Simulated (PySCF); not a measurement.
**One shape, several levels: C5H11NO (pentanamide)**

We compute a comparison of 3 runs (HF/3-21G, B3LYP/6-31G*, RPA@PBE/6-31G*) of C5H11NO (pentanamide). 

Program for the calculation: PySCF 2.14.0.

### Step 1. The structure to begin with

The species is C5H11NO (18 atoms), typed as a singlet with charge 0. SMILES: `CCCCC(N)=O`. Geometry: relaxed at GFN2-xTB.

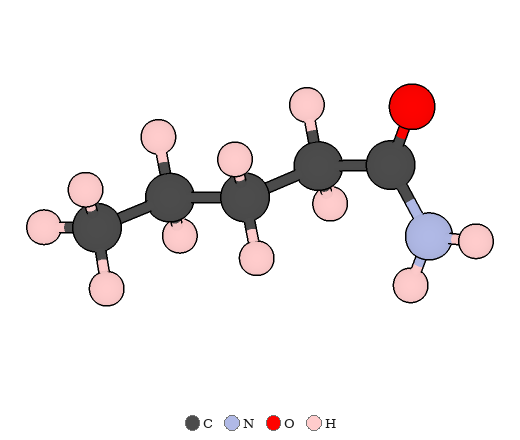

Viewed from a chosen angle; carbon dark grey, nitrogen light blue, oxygen red, hydrogen pink.

### Step 2. A single-point energy at HF/3-21G (run 1)

Input file start.xyz:

```xyz
18
C5H11NO
C      1.783280    -1.437250    -1.487890
C      0.962630    -1.276410    -0.214070
C      0.273160     0.084670    -0.158650
C     -0.538470     0.261760     1.129080
C     -1.170310     1.640390     1.149390
N     -2.340890     1.722360     0.470950
O     -0.676880     2.600130     1.695210
H      1.147360    -1.352620    -2.366670
H      2.549400    -0.667490    -1.545510
H      2.270450    -2.409030    -1.509180
H      0.210020    -2.067120    -0.163390
H      1.615680    -1.384780     0.654250
H      1.024580     0.874900    -0.211580
H     -0.384030     0.193010    -1.025570
H      0.125280     0.176750     1.989770
H     -1.307900    -0.509430     1.197110
H     -2.799100     2.615460     0.399690
H     -2.744260     0.934700    -0.002940
```

Input file calc.py:

```python
from pyscf import gto

mol = gto.Mole()
mol.atom = 'start.xyz'
mol.max_memory = 1860
mol.verbose = 4
mol.basis = '3-21g'
mol.charge = 0
mol.build()

myscf = mol.RHF()
myscf.conv_tol = 1e-10
myscf.kernel()
if not myscf.converged:
    myscf = myscf.newton().run(myscf.mo_coeff, myscf.mo_occ)

etot = myscf.e_tot
print(f'total energy: {etot:.8f} hartree')
```

Run with:

```sh
$ OMP_NUM_THREADS=1 python calc.py
```

Standard output:

```text
PySCF version 2.14.0

[... 76 lines left out ...]
converged SCF energy = -323.272790268849
total energy: -323.27279027 hartree
```

It took 1.4 s on 1 thread of Arm Neoverse V2, shared host; peak memory 0.17 GiB.

### Step 3. The energy at B3LYP/6-31G(d) (spherical functions) (run 2)

Input file run.py:

```python
from pyscf import gto, dft

mol = gto.Mole()
mol.atom = '''
C      1.783280    -1.437250    -1.487890
C      0.962630    -1.276410    -0.214070
C      0.273160     0.084670    -0.158650
C     -0.538470     0.261760     1.129080
C     -1.170310     1.640390     1.149390
N     -2.340890     1.722360     0.470950
O     -0.676880     2.600130     1.695210
H      1.147360    -1.352620    -2.366670
H      2.549400    -0.667490    -1.545510
H      2.270450    -2.409030    -1.509180
H      0.210020    -2.067120    -0.163390
H      1.615680    -1.384780     0.654250
H      1.024580     0.874900    -0.211580
H     -0.384030     0.193010    -1.025570
H      0.125280     0.176750     1.989770
H     -1.307900    -0.509430     1.197110
H     -2.799100     2.615460     0.399690
H     -2.744260     0.934700    -0.002940
'''
mol.basis = '6-31g*'
mol.verbose = 3
mol.charge = 0
mol.max_memory = 1860
mol.build()

ks = dft.RKS(mol, xc='b3lyp')
ks.grids.level = 5
ks.conv_tol = 1e-10
ks.kernel()
if not ks.converged:
    ks = ks.newton().run(ks.mo_coeff, ks.mo_occ)

e_final = ks.e_tot
print('Final energy', e_final)
```

Run with:

```sh
$ OMP_NUM_THREADS=1 python run.py
```

Standard output:

```text
converged SCF energy = -327.145123970824
Final energy -327.1451239708245
```

Run time: 61 s. Hardware: 1 thread of Arm Neoverse V2, shared host; peak memory 0.7 GiB.

### Step 4. The energy at RPA@PBE/6-31G(d) (spherical functions) (run 3)

Input file run.py:

```python
from pyscf import gto, dft
from pyscf.gw.rpa import RPA

system = gto.Mole()
system.atom = '''
C      3.369911    -2.716009    -2.811705
C      1.819107    -2.412065    -0.404534
C      0.516198     0.160003    -0.299805
C     -1.017561     0.494655     2.133652
C     -2.211565     3.099888     2.172032
N     -4.423641     3.254789     0.889967
O     -1.279118     4.913534     3.203483
H      2.168196    -2.556081    -4.472358
H      4.817668    -1.261373    -2.920591
H      4.290529    -4.552407    -2.851937
H      0.396880    -3.906291    -0.308762
H      3.053193    -2.616855     1.236353
H      1.936176     1.653321    -0.399828
H     -0.725712     0.364736    -1.938046
H      0.236745     0.334009     3.760120
H     -2.471573    -0.962683     2.262210
H     -5.289532     4.942503     0.755305
H     -5.185900     1.766327    -0.005556
'''
system.verbose = 3
system.basis = '6-31g*'
system.unit = 'bohr'
system.max_memory = 1860
system.spin = 0
system.build()

mf = dft.RKS(system, xc='pbe')
mf.grids.level = 5
mf.conv_tol = 1e-10
mf.kernel()
if not mf.converged:
    mf = mf.newton().run(mf.mo_coeff, mf.mo_occ)

rpa = RPA(mf, frozen=7)
rpa.kernel()
e_exx = mf.to_hf().energy_tot(mf.make_rdm1())
e_tot = e_exx + rpa.e_corr
print('E = %.10f Eh' % e_tot)
```

Run with:

```sh
$ OMP_NUM_THREADS=1 python run.py
```

Standard output:

```text
converged SCF energy = -326.719590122116
E(RPA) = -326.574246800327  E_corr = -1.54361603673196  E_hf = -325.030630763595
E = -326.5692101367 Eh
```

Wall time 64 s (1 thread of Arm Neoverse V2, shared host); peak memory 0.7 GiB.

### Step 5. Overview of the runs

| run | level | integration grid | frozen core orbitals | energy (Eh) | dipole moment (D) of the reference | HOMO energy (eV) | LUMO energy (eV) | wall time |
| --- | --- | --- | --- | --- | --- | --- | --- | --- |
| 1 | HF/3-21G | – | – | -323.272790 | 4.03 | -10.66 | 5.83 | 1.4 s |
| 2 | B3LYP/6-31G* (spherical functions) | 5 | – | -327.145124 | 3.69 | -6.46 | 1.12 | 61 s |
| 3 | RPA@PBE/6-31G* (spherical functions) | 5 | 7 | -326.569210 | 3.56 | -5.05 | 0.27 | 64 s |

### Step 6. What came out

| quantity | value |
| --- | --- |
| run 3: total energy | -326.56921 Eh |
| run 3: dipole moment (PBE Kohn–Sham density) | 3.56 D |
| run 3: HOMO energy (PBE Kohn–Sham orbitals) | -5.05 eV |
| run 3: LUMO energy (PBE Kohn–Sham orbitals) | 0.27 eV |
| run 3: HOMO–LUMO gap (PBE Kohn–Sham orbitals) | 5.32 eV |
| run 3: RPA correlation energy (valence) | -1543.6 mEh |

What this shows: All runs together took 2.1 min, the longest 64 s.
